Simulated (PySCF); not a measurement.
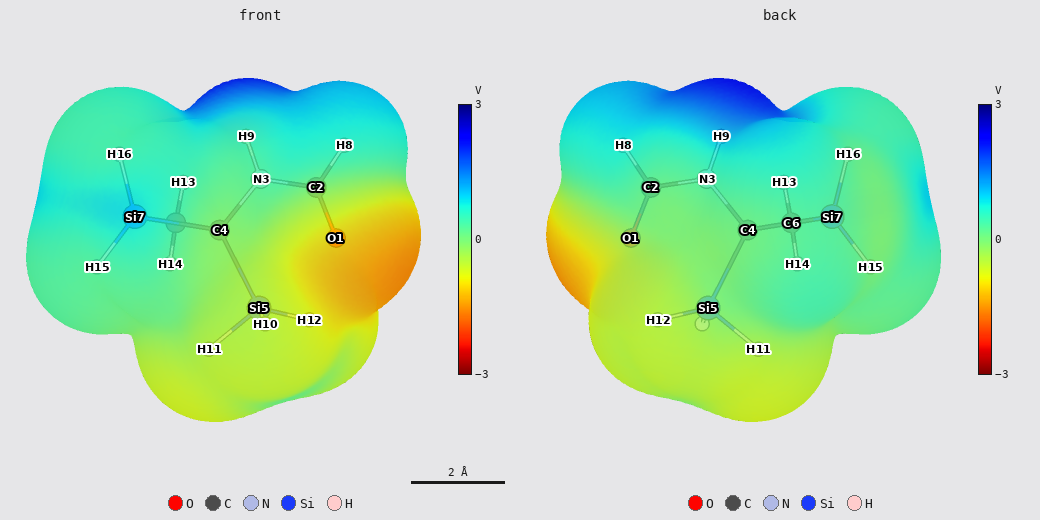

*C$_{3}$H$_{9}$NOSi$_{2}$ (SMILES O=CN[C@]1([SiH3])C[SiH2]1). The electrostatic potential painted on the density surface at 0.001 e/bohr³, seen from the front and from behind; the colour scale runs from red (negative) to blue (positive).*

Geometry: GFN2-xTB.

Method: PySCF 2.14.0, CAM-B3LYP/def2-SVPD, SCF density, gas phase.

```xyz
16

O     0.5713   -2.4630   -0.0939
C     1.4820   -1.6604   -0.2342
N     1.3063   -0.3495   -0.2092
C     0.0036    0.2009    0.0089
Si   -1.3824   -1.1156   -0.0659
C    -0.2212    1.5429   -0.6999
Si   -0.1016    1.7180    1.1651
H     2.5203   -1.9892   -0.3885
H     2.0821    0.2819   -0.3454
H    -1.5072   -1.8691    1.1727
H    -2.5640   -0.2092   -0.0545
H    -1.4802   -1.7829   -1.3581
H     0.5838    1.8769   -1.3443
H    -1.1802    1.6479   -1.1860
H    -1.2914    1.9669    1.9485
H     1.1712    2.2125    1.6732
```

### Describe the electrostatic potential map.

The most negative region (about −1.6 V, or −37 kcal/mol for a unit charge) lies over O1, the most positive (about +2.1 V, or +48 kcal/mol for a unit charge) over H9. O1 is a likely acceptor of a hydrogen bond.

Cost: the TDDFT CAM-B3LYP/def2-SVPD run behind this (16 atoms in its input) took 2.4 min of wall time on one thread of AMD EPYC, with a peak memory of 1 GiB. The host was shared, so the time is rough.
